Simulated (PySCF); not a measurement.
**Excited-state calculation, with input and output: CH5FN2Si2**

The run: excited-state calculation of CH5FN2Si2. Method and program: TDA B97-D/6-311+G(2d,p), vertical, gas phase, core orbitals frozen in the response (PySCF 2.14.0).

The geometry comes from this level: GFN2-xTB. It belongs to a series of runs on one base structure; here: B97-D/6-311+G(2d,p); 12 states, TDA; guess vsap.

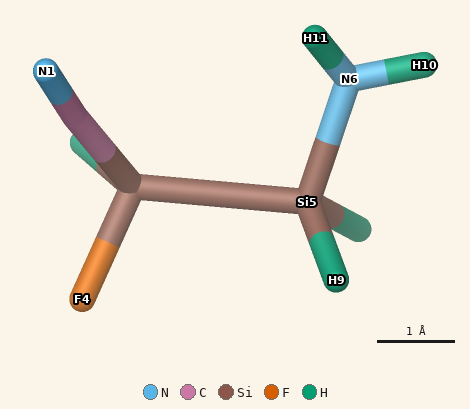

The input geometry (stick view, seen at a tilt; atoms are numbered from 1 in the order of the input). Bond lengths as drawn: C–N 1.15 Å, C–Si 1.87 Å, F–Si 1.62 Å, H–N 1.01 Å, H–Si 1.46 to 1.48 Å, N–Si 1.72 Å and Si–Si 2.30 Å.

## The input
```
{"job": {"kind": "uv", "xc": "B97-D", "basis": "6-311+G(2d,p)", "nstates": 12, "ntriplets": 2, "tda": true, "scf": {"guess": "vsap"}}, "charge": 0, "multiplicity": 1}
N     -2.031690     2.459072    -0.354238
C     -1.809659     1.335030    -0.325875
Si    -1.296172    -0.464732    -0.261004
F     -2.335333    -1.119398     0.792533
Si     0.840218    -0.709413     0.559404
N      1.785353     0.377286    -0.383147
H     -1.750921    -1.009776    -1.537018
H      1.411176    -2.029075     0.270749
H      0.908165    -0.509651     2.020624
H      2.788870     0.337994    -0.310590
H      1.495417     1.335335    -0.497403
```

The first line tells a small driver script what to run in PySCF; the rest is the geometry in Å.

Run on 1 CPU thread, shared host.

Launched with:
```bash
OMP_NUM_THREADS=1 python <driver script> task.json out
```

## The program's output
```
final grid: 95512 points
cycle   1  E = -825.7353427380  dE =  2.951e+00  |g| = 2.998e+00  |ddm| = 2.058e+01
cycle   2  E = -804.6601777670  dE =  2.108e+01  |g| = 8.622e+00  |ddm| = 2.128e+01
cycle   3  E = -826.8982250573  dE = -2.224e+01  |g| = 3.471e+00  |ddm| = 5.331e+00
cycle   4  E = -828.4902066484  dE = -1.592e+00  |g| = 1.944e+00  |ddm| = 2.388e+00
cycle   5  E = -829.2002636833  dE = -7.101e-01  |g| = 1.036e+00  |ddm| = 1.989e+00
cycle   6  E = -829.4085468428  dE = -2.083e-01  |g| = 3.716e-01  |ddm| = 9.753e-01
cycle   7  E = -829.4398626191  dE = -3.132e-02  |g| = 1.018e-01  |ddm| = 4.669e-01
cycle   8  E = -829.4422228843  dE = -2.360e-03  |g| = 3.854e-02  |ddm| = 1.288e-01
cycle   9  E = -829.4423795706  dE = -1.567e-04  |g| = 3.527e-02  |ddm| = 6.167e-02
cycle  10  E = -829.4426439947  dE = -2.644e-04  |g| = 9.140e-03  |ddm| = 2.193e-02
cycle  11  E = -829.4426623156  dE = -1.832e-05  |g| = 1.272e-03  |ddm| = 7.939e-03
cycle  12  E = -829.4426627907  dE = -4.751e-07  |g| = 2.768e-04  |ddm| = 1.682e-03
cycle  13  E = -829.4426628111  dE = -2.040e-08  |g| = 8.146e-05  |ddm| = 4.277e-04
cycle  14  E = -829.4426628126  dE = -1.513e-09  |g| = 3.436e-05  |ddm| = 1.133e-04
cycle  15  E = -829.4426628129  dE = -2.756e-10  |g| = 6.590e-06  |ddm| = 4.018e-05
converged SCF energy = -829.4426628129

Static polarisability (au): isotropic 75.999, principal 64.922 73.236 89.841

Singlet excitations
state   eV       nm        f      main configurations
  1   4.1123    301.5   0.00158   H->L 1.00
  2   4.9766    249.1   0.00964   H->L+1 0.98
  3   5.6115    220.9   0.01947   H-1->L 0.90
  4   5.7573    215.4   0.01695   H->L+2 0.87
  5   5.9130    209.7   0.02720   H->L+3 0.92
  6   6.1941    200.2   0.00487   H-2->L 0.94
  7   6.4122    193.4   0.00392   H-3->L 0.56, H-1->L+1 0.31
  8   6.4622    191.9   0.00234   H->L+4 0.98
  9   6.5497    189.3   0.01110   H-4->L 0.84, H-1->L+1 0.12
 10   6.6522    186.4   0.00524   H->L+5 0.98
 11   6.6697    185.9   0.02371   H-5->L 0.80, H-1->L+1 0.12
 12   6.8096    182.1   0.08838   H-1->L+1 0.28, H-3->L 0.22, H-5->L 0.14

Triplet excitations (Tamm-Dancoff, eV): 4.0135 4.7742
```

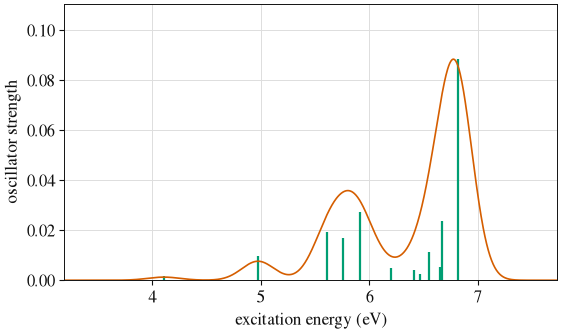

Computed excitations as sticks (degenerate states added up, dark ones marked on the axis), with a Gaussian envelope of 0.35 eV full width at half maximum, scaled to the tallest. Of the 12 states the lowest lies at 4.11 eV (f = 0.002); the strongest line is at 6.81 eV, or 182 nm (f = 0.088).

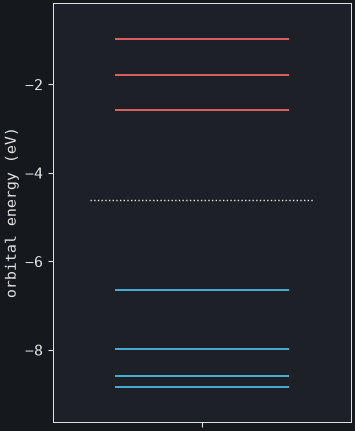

Orbital energies near the frontier; the dotted line parts filled from empty levels, and levels within 0.02 eV of each other stand side by side. Highest filled −6.65 eV, lowest empty −2.58 eV, 4.07 eV apart.

## Key numbers

```tsv
quantity	value
outcome	converged
total energy	−829.442663 hartree
HOMO	−6.65 eV
LUMO	−2.58 eV
dipole moment	3.94 D
mean polarisability	76.00 a.u.
lowest singlet excitation	4.11 eV
wall time	55 s
peak memory	0.74 GiB
```

## Remarks

Settings chosen away from the usual ones: B97-D/6-311+G(2d,p); 12 states, TDA; guess vsap.

Hardware: one thread of Arm Neoverse N1. The machine was shared with other jobs.
